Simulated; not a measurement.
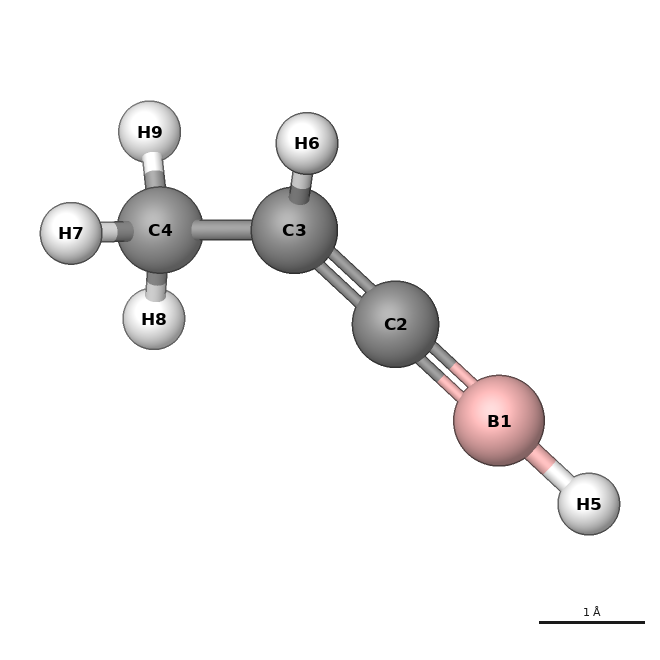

Orthographic view with a scale bar. Computed geometry: PBE0-D4/def2-TZVP optimisation. No frequency run is at hand to confirm it as a minimum.

Reconstruct the coordinates (Å) as seen: x to the right, y up, z towards the viewer, origin at the mean of the atomic positions.

```xyz
9
C3H5B
B    1.98  -1.32   0.16
C    1.00  -0.40   0.28
C    0.03   0.49   0.40
C   -1.25   0.49  -0.36
H    2.84  -2.12   0.06
H    0.15   1.32   1.10
H   -2.09   0.46   0.33
H   -1.31  -0.35  -1.05
H   -1.35   1.43  -0.92
```

The PBE0-D4/def2-TZVP relaxation behind this (9 atoms in its input) took 8.5 s of wall time on 2 threads of AMD EPYC 9B45. The host was shared with other jobs. The program was a development build.
